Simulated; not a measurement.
# C2H5N: relaxing the atoms, batch in weak fields and harmonic vibrations

Aim: for C2H5N, 6 runs in a chain (relaxing the atoms, batch in weak fields and harmonic vibrations).

Program: an electronic-structure code. Level of theory: DFT B3LYP, Gaussian basis def2-svp, and further levels as typed in the inputs. These are calculated values, not measurements.

**1. The structure to begin with**

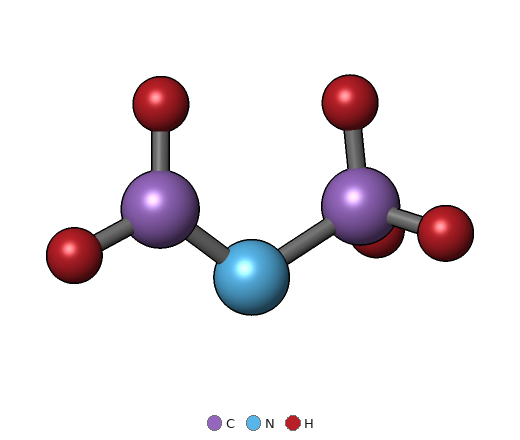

Start, viewed from a chosen angle; carbon purple, nitrogen blue, hydrogen red.

Structure file:

```xyz
8

C     1.2364   -0.1880    0.3685
N     0.1212   -0.7965    0.1900
C    -0.9843    0.0531   -0.2415
H     2.1211   -0.7579    0.6945
H     1.3827    0.8948    0.2161
H    -0.7157    1.1090   -0.3573
H    -1.3642   -0.3051   -1.2033
H    -1.7972   -0.0094    0.4885
```

**2. Relaxing the atoms: C2H5N**

input.yaml

```yaml
relax:
  f_tol: 0.001
  max_steps: 200
crystal:
  periodic: [false, false, false]
  atoms:
    - { symbol: C, position_ang: [1.23639, -0.18803, 0.36847] }
    - { symbol: "N", position_ang: [0.12116, -0.79648, 0.18998] }
    - { symbol: C, position_ang: [-0.98434, 0.0531, -0.24152] }
    - { symbol: H, position_ang: [2.12111, -0.75793, 0.69452] }
    - { symbol: H, position_ang: [1.3827, 0.8948, 0.21612] }
    - { symbol: H, position_ang: [-0.71566, 1.10899, -0.35729] }
    - { symbol: H, position_ang: [-1.36416, -0.30509, -1.20331] }
    - { symbol: H, position_ang: [-1.79721, -0.00937, 0.48851] }
basis:
  gaussian: { orbitals: def2-svp }
hamiltonian:
  xc: { name: B3LYP }
```

Started as:

```
$ dft run input.yaml --threads 4 --pin off --max-ram 6144MiB --backend cpu --events-out ev --progress --plain --runs-dir out
```

The program printed, shortened:

```text
Warning: RAYON_NUM_THREADS=4 ignored (pool sized by the plan → 4); use --threads N
[...]
Functional definition: B3LYP
[...]
768 factors; integrals over basis functions are off by at most 3.3e-4 eV
[...]
mean field -3641.99437098 eV, -133.8408245010 hartree, gradient 1.7e-5 eV, S^2 0.000000; 0 other end points of the search recorded, 0 dependent functions left out
[...]
reference -3641.99455956 eV, -133.8408314311 hartree; 12, 12 occupied and 55, 55 virtual orbitals, 768 factors
relax step   1: F+E_penalty+E_count = -3641.99437098 eV  Δ(F+E_penalty+E_count) = +0.000e0 eV  max|allowed force component| = 1.126e0 eV/Å  Δτ_max = 0.0000 Å  (24 SCF iters, accepted)
[...]
relax step   7: F+E_penalty+E_count = -3642.02861910 eV  Δ(F+E_penalty+E_count) = -1.539e-5 eV  max|allowed force component| = 2.302e-3 eV/Å  Δτ_max = 0.0012 Å  (18 SCF iters, accepted)
[...]
relax step   8: F+E_penalty+E_count = -3642.02861944 eV  Δ(F+E_penalty+E_count) = -3.467e-7 eV  max|allowed force component| = 5.972e-4 eV/Å  Δτ_max = 0.0003 Å  (17 SCF iters, accepted)
768 factors; integrals over basis functions are off by at most 3.4e-4 eV
[...]
mean field -3642.02861944 eV, -133.8420831089 hartree, gradient 2.5e-5 eV, S^2 0.000000; 1 other end points of the search recorded, 0 dependent functions left out
[...]
reference -3642.02880881 eV, -133.8420900679 hartree; 12, 12 occupied and 55, 55 virtual orbitals, 768 factors
Total energy: -3642.02880881 eV, -133.8420900679 hartree
Atom 0 at     1.249533    -0.189205     0.372078 Å, force    -0.000063     0.000393    -0.000088 eV/Å
Atom 1 at     0.131176    -0.747712     0.183737 Å, force     0.000167    -0.000147     0.000051 eV/Å
Atom 2 at    -0.986623     0.060566    -0.243482 Å, force     0.000597    -0.000048     0.000091 eV/Å
Atom 3 at     2.112251    -0.789911     0.697799 Å, force     0.000123    -0.000240     0.000024 eV/Å
Atom 4 at     1.426116     0.898233     0.227041 Å, force    -0.000192    -0.000143    -0.000004 eV/Å
Atom 5 at    -0.749503     1.137630    -0.371263 Å, force    -0.000182     0.000030     0.000018 eV/Å
Atom 6 at    -1.375981    -0.332231    -1.198063 Å, force    -0.000176     0.000024     0.000097 eV/Å
Atom 7 at    -1.806979    -0.037380     0.487634 Å, force    -0.000276     0.000131    -0.000189 eV/Å
Dipole moment:     0.023218     0.279485    -0.042934 e Å
```

It took 7.4 s on 4 threads of Arm Neoverse N1, shared host; peak memory 0.12 GiB.

The steps of the relaxation:

```csv
step,E - E(step 1) (eV),largest force component (eV/Å)
1,0.0000,1.1258
2,-0.0288,0.4722
3,-0.0341,0.0610
4,-0.0342,0.0135
5,-0.0341,0.0520
6,-0.0342,0.0164
7,-0.0342,0.0023
8,-0.0342,0.0006
```

Step 1 is the start. Steps 5, 6 were tried and not accepted.

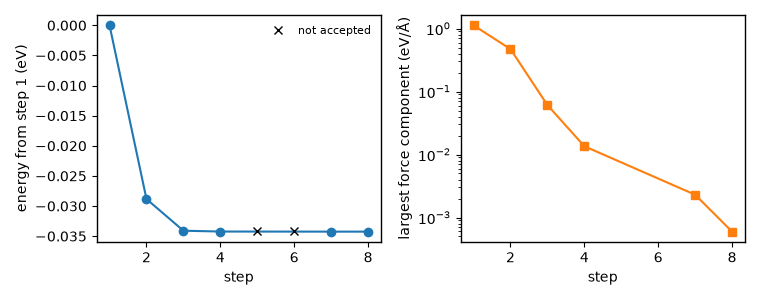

Energy and largest force along the relaxation.

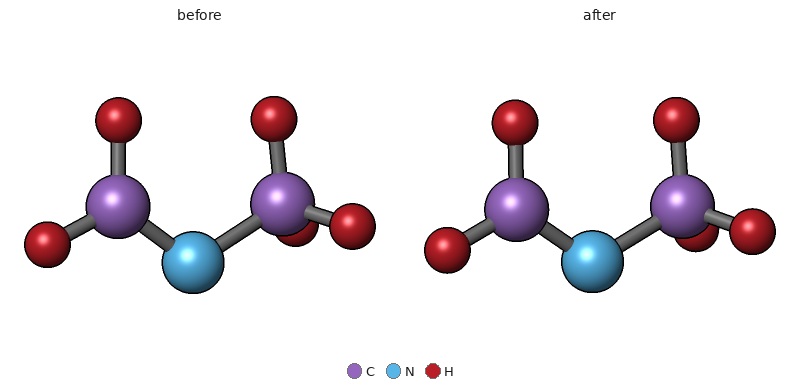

Before and after, at one scale.

Before: Bond lengths: C1–N2 1.283 Å, N2–C3 1.459 Å, C1–H4 1.102 Å, C1–H5 1.103 Å, C3–H6 1.096 Å, C3–H7 1.094 Å, C3–H8 1.094 Å. Angles: C1–N2–C3 115.1°, N2–C1–H4 119.6°, N2–C1–H5 124.2°, H4–C1–H5 116.2°, N2–C3–H6 114.0°, N2–C3–H7 109.4°, N2–C3–H8 109.4°, H6–C3–H7 107.9°, H6–C3–H8 107.9°, H7–C3–H8 108.0°.

After: Bond lengths: C1–N2 1.264 Å, N2–C3 1.444 Å, C1–H4 1.101 Å, C1–H5 1.111 Å, C3–H6 1.110 Å, C3–H7 1.103 Å, C3–H8 1.103 Å. Angles: C1–N2–C3 118.8°, N2–C1–H4 119.8°, N2–C1–H5 123.6°, H4–C1–H5 116.6°, N2–C3–H6 114.3°, N2–C3–H7 109.3°, N2–C3–H8 109.3°, H6–C3–H7 108.7°, H6–C3–H8 108.7°, H7–C3–H8 106.2°.

**3. Batch in weak fields**

It takes final geometries of earlier steps.

input.yaml

```yaml
hamiltonian:
  xc: { name: B3LYP }
batch:
  members: [f0p.yaml, f0m.yaml, f1p.yaml, f1m.yaml, f2p.yaml, f2m.yaml]
output:
  forces: true
scf:
  lower_state_search: "off"
# f0m.yaml, one of 6 members:
crystal:
  periodic: [false, false, false]
  atoms:
    - { symbol: C, position_ang: [1.24953287, -0.18920456, 0.37207793] }
    - { symbol: "N", position_ang: [0.13117614, -0.74771234, 0.18373665] }
    - { symbol: C, position_ang: [-0.98662338, 0.06056565, -0.24348205] }
    - { symbol: H, position_ang: [2.11225097, -0.78991076, 0.69779911] }
    - { symbol: H, position_ang: [1.42611579, 0.89823331, 0.22704054] }
    - { symbol: H, position_ang: [-0.74950307, 1.13762989, -0.37126307] }
    - { symbol: H, position_ang: [-1.37598053, -0.33223081, -1.19806313] }
    - { symbol: H, position_ang: [-1.80697878, -0.03738039, 0.48763404] }
basis:
  gaussian:
    orbitals: def2-svp
    point_charges:
      - { charge: 2.500062, position_ang: [59.999999, -1.0e-06, 0.019435] }
      - { charge: -2.500062, position_ang: [-60.000001, -1.0e-06, 0.019435] }
```

The program printed, shortened:

```text
Warning: RAYON_NUM_THREADS=4 ignored (pool sized by the plan → 4); use --threads N
[...]
[... 1 set-up line as earlier in the session ...]
[...]
Member 1: Total energy: -3642.02843261 eV, -133.8420762430 hartree
Member 1: Atom 0 at     1.249533    -0.189205     0.372078 Å, force    -0.006763    -0.001764    -0.001745 eV/Å
Member 1: Atom 1 at     0.131176    -0.747712     0.183737 Å, force     0.008677     0.004162    -0.000213 eV/Å
Member 1: Atom 2 at    -0.986623     0.060566    -0.243482 Å, force    -0.004684     0.000969    -0.000434 eV/Å
Member 1: Atom 3 at     2.112251    -0.789911     0.697799 Å, force     0.001770    -0.001734     0.001192 eV/Å
Member 1: Atom 4 at     1.426116     0.898233     0.227041 Å, force    -0.000212     0.001441     0.000332 eV/Å
Member 1: Atom 5 at    -0.749503     1.137630    -0.371263 Å, force     0.000725    -0.001468     0.000763 eV/Å
[...]
Member 5: Atom 0 at     1.249533    -0.189205     0.372078 Å, force    -0.001882     0.001931     0.000390 eV/Å
Member 5: Atom 1 at     0.131176    -0.747712     0.183737 Å, force     0.000616    -0.000012     0.006746 eV/Å
Member 5: Atom 2 at    -0.986623     0.060566    -0.243482 Å, force     0.000137     0.000932    -0.004130 eV/Å
Member 5: Atom 3 at     2.112251    -0.789911     0.697799 Å, force     0.001217    -0.000992    -0.001439 eV/Å
Member 5: Atom 4 at     1.426116     0.898233     0.227041 Å, force     0.000533    -0.000866    -0.002108 eV/Å
Member 5: Atom 5 at    -0.749503     1.137630    -0.371263 Å, force    -0.000043    -0.001240    -0.000714 eV/Å
Member 5: Atom 6 at    -1.375981    -0.332231    -1.198063 Å, force     0.000843     0.001165     0.001312 eV/Å
Member 5: Atom 7 at    -1.806979    -0.037380     0.487634 Å, force    -0.001419    -0.000917    -0.000055 eV/Å
Member 5: Dipole moment:     0.022145     0.279711    -0.047285 e Å
Member 5: Checks for a lower state left out: stability, starts, cluster_reference, orbital_swaps, neighbouring_geometries, increment
```

Run time: 3.9 s. Hardware: 4 threads of Arm Neoverse N1, shared host; peak memory 0.21 GiB.

**4. Harmonic vibrations**

It takes the final geometry of step 3.

Edit input.yaml of step 3 so:

```diff
@@ -1,10 +1 @@
-hamiltonian:
-  xc: { name: B3LYP }
-batch:
-  members: [f0p.yaml, f0m.yaml, f1p.yaml, f1m.yaml, f2p.yaml, f2m.yaml]
-output:
-  forces: true
-scf:
-  lower_state_search: "off"
-# f0m.yaml, one of 6 members:
 crystal:
@@ -21,6 +12,5 @@
 basis:
-  gaussian:
-    orbitals: def2-svp
-    point_charges:
-      - { charge: 2.500062, position_ang: [59.999999, -1.0e-06, 0.019435] }
-      - { charge: -2.500062, position_ang: [-60.000001, -1.0e-06, 0.019435] }
+  gaussian: { orbitals: def2-svp }
+hamiltonian:
+  xc: { name: B3LYP }
+phonons: {}
```

Started as:

```
$ dft run input.yaml --threads 4 --pin off --max-ram 6144MiB --backend cpu --events-out ev --progress --plain --runs-dir out
```

The program printed, shortened:

```text
Warning: RAYON_NUM_THREADS=4 ignored (pool sized by the plan → 4); use --threads N
[...]
[... 1 set-up line as earlier in the session ...]
[...]
768 factors; integrals over basis functions are off by at most 3.3e-4 eV
[...]
mean field -3642.02861953 eV, -133.8420831120 hartree, gradient 1.7e-5 eV, S^2 0.000000; 0 other end points of the search recorded, 0 dependent functions left out
[...]
reference -3642.02880886 eV, -133.8420900697 hartree; 12, 12 occupied and 55, 55 virtual orbitals, 768 factors
[...]
768 factors; integrals over basis functions are off by at most 3.3e-4 eV
[...]
mean field -3642.02835751 eV, -133.8420734830 hartree, gradient 7.6e-7 eV, S^2 0.000000; 0 other end points of the search recorded, 0 dependent functions left out
[...]
reference -3642.02854692 eV, -133.8420804436 hartree; 12, 12 occupied and 55, 55 virtual orbitals, 768 factors
[...]
768 factors; integrals over basis functions are off by at most 3.3e-4 eV
[...]
reference -3642.02876446 eV, -133.8420884380 hartree; 12, 12 occupied and 55, 55 virtual orbitals, 768 factors
[...]
768 factors; integrals over basis functions are off by at most 3.3e-4 eV
mean field -3642.02857636 eV, -133.8420815257 hartree, gradient 1.2e-6 eV, S^2 0.000000; 0 other end points of the search recorded, 0 dependent functions left out
[...]
reference -3642.02876569 eV, -133.8420884832 hartree; 12, 12 occupied and 55, 55 virtual orbitals, 768 factors
[...]
768 factors; integrals over basis functions are off by at most 3.3e-4 eV
mean field -3642.02860347 eV, -133.8420825219 hartree, gradient 1.9e-6 eV, S^2 0.000000; 0 other end points of the search recorded, 0 dependent functions left out
[...]
reference -3642.02879280 eV, -133.8420894797 hartree; 12, 12 occupied and 55, 55 virtual orbitals, 768 factors
[...]
768 factors; integrals over basis functions are off by at most 3.3e-4 eV
mean field -3642.02860343 eV, -133.8420825204 hartree, gradient 1.6e-6 eV, S^2 0.000000; 0 other end points of the search recorded, 0 dependent functions left out
[...]
```

**5. The log goes on: b3-vib**

The log, continued, shortened:

```text
reference -3642.02879276 eV, -133.8420894780 hartree; 12, 12 occupied and 55, 55 virtual orbitals, 768 factors
[...]
768 factors; integrals over basis functions are off by at most 3.3e-4 eV
[...]
mean field -3642.02860016 eV, -133.8420824001 hartree, gradient 1.2e-6 eV, S^2 0.000000; 0 other end points of the search recorded, 0 dependent functions left out
[...]
reference -3642.02878950 eV, -133.8420893584 hartree; 12, 12 occupied and 55, 55 virtual orbitals, 768 factors
[...]
768 factors; integrals over basis functions are off by at most 3.3e-4 eV
mean field -3642.02860113 eV, -133.8420824359 hartree, gradient 1.0e-6 eV, S^2 0.000000; 0 other end points of the search recorded, 0 dependent functions left out
[...]
reference -3642.02879044 eV, -133.8420893930 hartree; 12, 12 occupied and 55, 55 virtual orbitals, 768 factors
[...]
Atom 0 at     1.249533    -0.189205     0.372078 Å, force    -0.000065     0.000394    -0.000088 eV/Å
Atom 1 at     0.131176    -0.747712     0.183737 Å, force     0.000164    -0.000144     0.000050 eV/Å
Atom 2 at    -0.986623     0.060566    -0.243482 Å, force     0.000593    -0.000047     0.000088 eV/Å
Atom 3 at     2.112251    -0.789911     0.697799 Å, force     0.000124    -0.000238     0.000024 eV/Å
Atom 4 at     1.426116     0.898233     0.227041 Å, force    -0.000189    -0.000142    -0.000004 eV/Å
Atom 5 at    -0.749503     1.137630    -0.371263 Å, force    -0.000174     0.000026     0.000020 eV/Å
Atom 6 at    -1.375981    -0.332231    -1.198063 Å, force    -0.000176     0.000023     0.000098 eV/Å
Atom 7 at    -1.806979    -0.037380     0.487634 Å, force    -0.000276     0.000130    -0.000189 eV/Å
Dipole moment:     0.023218     0.279485    -0.042934 e Å
Vibrations: 223.59 465.42 695.97 987.87 1055.15 1119.24 1133.73 1229.20 1416.29 1451.57 1456.69 1488.59 1766.03 2959.01 2971.49 3069.52 3092.66 3126.27 cm⁻¹, zero-point energy 1.841679 eV
```

It took 28 s on 4 threads of Arm Neoverse N1, shared host; peak memory 0.12 GiB.

Harmonic frequencies from the force constants, with rigid motions projected out (i: imaginary):

```tsv
mode	cm⁻¹	IR (km/mol)
1	224	8.7
2	466	6.4
3	696	0.8
4	988	15.5
5	1055	15.3
6	1119	0.3
7	1134	0.1
8	1229	20.7
9	1416	0.9
10	1452	4.4
11	1457	7.6
12	1489	17.5
13	1767	22.1
14	2959	42.7
15	2972	73.2
16	3070	23.8
17	3093	14.0
18	3127	31.3
```

**6. Relaxing the atoms: B3LYP, Gaussian basis def2-tzvp**

It takes the final geometry of step 2.

Edit input.yaml of step 4 so:

```diff
@@ -1 +1,4 @@
+relax:
+  f_tol: 0.001
+  max_steps: 200
 crystal:
@@ -12,5 +15,4 @@
 basis:
-  gaussian: { orbitals: def2-svp }
+  gaussian: { orbitals: def2-tzvp }
 hamiltonian:
   xc: { name: B3LYP }
-phonons: {}
```

Started as:

```
$ dft run input.yaml --threads 4 --pin off --max-ram 6144MiB --backend cpu --events-out ev --progress --plain --runs-dir out
```

The program printed:

```text
Warning: RAYON_NUM_THREADS=4 ignored (pool sized by the plan → 4); use --threads N
The last accepted step is kept in <dir> (removed where the run ends without a failure and the disk answers)
Engine: dft, aarch64-unknown-linux-gnu
[... 1 set-up line as earlier in the session ...]
  parameter a0 = 0.2
  parameter ax = 0.72
  parameter ac = 0.81
  exchange = (1 - a0 - ax)*slater_x + ax*b88_x + a0*exact_x
  correlation = (1 - ac)*vwn_rpa_c + ac*lyp_c
735 factors; their error is unknown
mean field evaluation 1: about -3639.4242 eV, gradient 5.5e1 eV
mean field evaluation 2: about -3631.4304 eV, gradient 7.8e1 eV
mean field evaluation 4: about -3646.2214 eV, gradient 4.4e0 eV
mean field evaluation 8: about -3646.2616 eV, gradient 5.7e-2 eV
mean field evaluation 16: about -3646.2498 eV, gradient 5.7e-5 eV
mean field -3646.24981949 eV, -133.9972093495 hartree, gradient 5.7e-5 eV, S^2 0.000000; 0 other end points of the search recorded, 0 dependent functions left out
the calculation of the forces begins
reference -3646.25005118 eV, -133.9972178638 hartree; 12, 12 occupied and 111, 111 virtual orbitals, 735 factors
relax step   1: F+E_penalty+E_count = -3646.24981949 eV  Δ(F+E_penalty+E_count) = +0.000e0 eV  max|allowed force component| = 3.959e-1 eV/Å  Δτ_max = 0.0000 Å  (26 SCF iters, accepted)
these checks for a lower state are left out or cut short: starts, cluster_reference, orbital_swaps, neighbouring_geometries, increment
735 factors; their error is unknown
mean field -3646.26105574 eV, -133.9976222738 hartree, gradient 1.1e-5 eV, S^2 0.000000; 0 other end points of the search recorded, 0 dependent functions left out
the calculation of the forces begins
reference -3646.26128619 eV, -133.9976307429 hartree; 12, 12 occupied and 111, 111 virtual orbitals, 735 factors
relax step   2: F+E_penalty+E_count = -3646.26105574 eV  Δ(F+E_penalty+E_count) = -1.124e-2 eV  max|allowed force component| = 1.829e-1 eV/Å  Δτ_max = 0.0135 Å  (31 SCF iters, accepted)
these checks for a lower state are left out or cut short: starts, cluster_reference, orbital_swaps, neighbouring_geometries, increment
735 factors; their error is unknown
mean field -3646.26229609 eV, -133.9976678559 hartree, gradient 1.1e-5 eV, S^2 0.000000; 0 other end points of the search recorded, 0 dependent functions left out
the calculation of the forces begins
reference -3646.26252598 eV, -133.9976763044 hartree; 12, 12 occupied and 111, 111 virtual orbitals, 735 factors
relax step   3: F+E_penalty+E_count = -3646.26229609 eV  Δ(F+E_penalty+E_count) = -1.240e-3 eV  max|allowed force component| = 4.049e-2 eV/Å  Δτ_max = 0.0049 Å  (31 SCF iters, accepted)
these checks for a lower state are left out or cut short: starts, cluster_reference, orbital_swaps, neighbouring_geometries, increment
735 factors; their error is unknown
mean field evaluation 32: about -3646.2731 eV, gradient 2.2e-4 eV
mean field -3646.26234126 eV, -133.9976695158 hartree, gradient 1.1e-5 eV, S^2 0.000000; 0 other end points of the search recorded, 0 dependent functions left out
the calculation of the forces begins
reference -3646.26257111 eV, -133.9976779627 hartree; 12, 12 occupied and 111, 111 virtual orbitals, 735 factors
relax step   4: F+E_penalty+E_count = -3646.26234126 eV  Δ(F+E_penalty+E_count) = -4.517e-5 eV  max|allowed force component| = 1.867e-2 eV/Å  Δτ_max = 0.0008 Å  (31 SCF iters, accepted)
these checks for a lower state are left out or cut short: starts, cluster_reference, orbital_swaps, neighbouring_geometries, increment
735 factors; their error is unknown
mean field -3646.26233335 eV, -133.9976692251 hartree, gradient 1.1e-5 eV, S^2 0.000000; 0 other end points of the search recorded, 0 dependent functions left out
the calculation of the forces begins
reference -3646.26256317 eV, -133.9976776709 hartree; 12, 12 occupied and 111, 111 virtual orbitals, 735 factors
relax step   5: F+E_penalty+E_count = -3646.26233335 eV  Δ(F+E_penalty+E_count) = +7.910e-6 eV  max|allowed force component| = 1.940e-2 eV/Å  Δτ_max = 0.0015 Å  (32 SCF iters, rejected (line search))
these checks for a lower state are left out or cut short: starts, cluster_reference, orbital_swaps, neighbouring_geometries, increment
735 factors; their error is unknown
mean field -3646.26235228 eV, -133.9976699210 hartree, gradient 1.1e-5 eV, S^2 0.000000; 0 other end points of the search recorded, 0 dependent functions left out
the calculation of the forces begins
reference -3646.26258211 eV, -133.9976783671 hartree; 12, 12 occupied and 111, 111 virtual orbitals, 735 factors
relax step   6: F+E_penalty+E_count = -3646.26235228 eV  Δ(F+E_penalty+E_count) = -1.103e-5 eV  max|allowed force component| = 7.695e-4 eV/Å  Δτ_max = 0.0007 Å  (31 SCF iters, accepted)
735 factors; their error is unknown
mean field evaluation 64: about -3646.2730 eV, gradient 2.2e-1 eV
mean field -3646.26235228 eV, -133.9976699210 hartree, gradient 1.1e-5 eV, S^2 0.000000; 1 other end points of the search recorded, 0 dependent functions left out
the calculation of the forces begins
reference -3646.26258211 eV, -133.9976783671 hartree; 12, 12 occupied and 111, 111 virtual orbitals, 735 factors
Total energy: -3646.26258211 eV, -133.9976783671 hartree
Atom 0 at     1.244397    -0.186862     0.370358 Å, force    -0.000331    -0.000769    -0.000245 eV/Å
Atom 1 at     0.133321    -0.749487     0.184565 Å, force     0.000152     0.000401     0.000475 eV/Å
Atom 2 at    -0.986525     0.062820    -0.243846 Å, force     0.000000     0.000157    -0.000494 eV/Å
Atom 3 at     2.097899    -0.780584     0.692548 Å, force     0.000351     0.000168    -0.000095 eV/Å
Atom 4 at     1.409447     0.889589     0.224226 Å, force    -0.000228     0.000093     0.000171 eV/Å
Atom 5 at    -0.738513     1.126432    -0.366451 Å, force     0.000003    -0.000077     0.000008 eV/Å
Atom 6 at    -1.365771    -0.327510    -1.190897 Å, force     0.000081     0.000036     0.000062 eV/Å
Atom 7 at    -1.794264    -0.034407     0.484978 Å, force    -0.000027    -0.000008     0.000117 eV/Å
Dipole moment:     0.046742     0.302147    -0.040872 e Å
```

Run time: 9.6 s. Hardware: 4 threads of Arm Neoverse N1, shared host; peak memory 0.19 GiB.

The steps of the relaxation:

```csv
step,E - E(step 1) (eV),largest force component (eV/Å)
1,0.0000,0.3959
2,-0.0112,0.1829
3,-0.0125,0.0405
4,-0.0125,0.0187
5,-0.0125,0.0194
6,-0.0125,0.0008
```

Step 1 is the start. Step 5 was tried and not accepted.

Before: Bond lengths: C1–N2 1.264 Å, N2–C3 1.444 Å, C1–H4 1.101 Å, C1–H5 1.111 Å, C3–H6 1.110 Å, C3–H7 1.103 Å, C3–H8 1.103 Å. Angles: C1–N2–C3 118.8°, N2–C1–H4 119.8°, N2–C1–H5 123.6°, H4–C1–H5 116.6°, N2–C3–H6 114.3°, N2–C3–H7 109.3°, N2–C3–H8 109.3°, H6–C3–H7 108.7°, H6–C3–H8 108.7°, H7–C3–H8 106.2°.

After: Bond lengths: C1–N2 1.259 Å, N2–C3 1.448 Å, C1–H4 1.088 Å, C1–H5 1.099 Å, C3–H6 1.099 Å, C3–H7 1.092 Å, C3–H8 1.092 Å. Angles: C1–N2–C3 118.4°, N2–C1–H4 119.5°, N2–C1–H5 123.4°, H4–C1–H5 117.1°, N2–C3–H6 113.7°, N2–C3–H7 108.9°, N2–C3–H8 108.9°, H6–C3–H7 109.1°, H6–C3–H8 109.1°, H7–C3–H8 106.9°.

(Part 1 of 2 ends here.)
